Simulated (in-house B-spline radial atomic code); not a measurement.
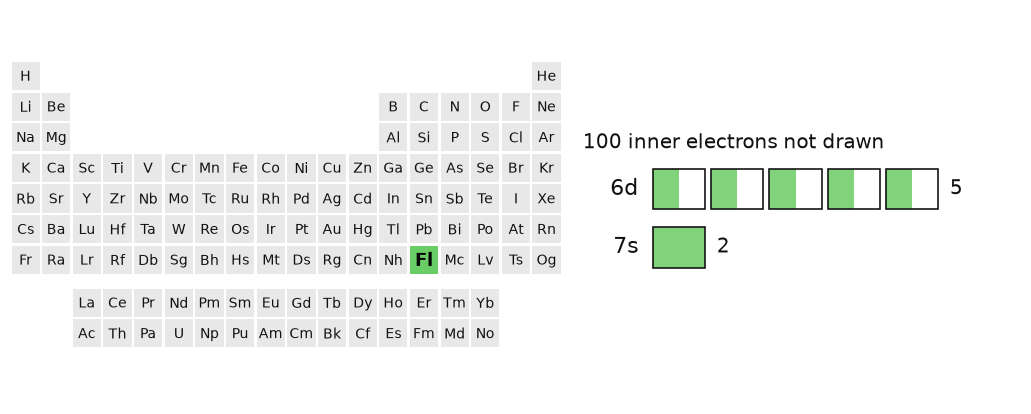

Left, the place of flerovium in the periodic table; right, the outer shells as the input fills them: a box for each of the 2l + 1 orbitals, shaded by the share of the shell that is filled, with the electron count at the right.

Fl⁷⁺: RPA and GW calculation

System: Fl⁷⁺, configuration [Rn] 5f14 6d5 7s2.
Method: RPA, second-order and SOSEX correlation energies and G0W0 (contour deformation) on a scalar-relativistic (spin-free one-electron X2C) mean field, all electrons, B-spline basis (in-house B-spline radial atomic code).

**The input**
```
Z = 114
electrons = 107.0
configuration = [Rn] 5f14 6d5 7s2
hamiltonian = x2c
method = pbe,pbe
lmax = 9
frozen_shells = 12
rms_radius = 6.103572572549927
spin_polarised = True
box_radius = 8.41
intervals = 65
```

Launched within a batch (the task file carries these settings):
```bash
python <driver script> task.json out
```

The program writes its results to a structured record and prints no log; tables and figures of this report are taken from that record.

**Outcome**

```
quantity                                                                 value
 outcome                                                refused by the program
hardware  1 thread of Arm Neoverse V1, 24 GiB of memory available, shared host
```

**What went wrong**

The program refused the input; the driver noted: an empty level lies below or at an occupied one.

Cost: the run behind this lasted 0.3 s of wall time on one thread of Arm Neoverse V1. The machine was shared with other jobs, which can slow a run.
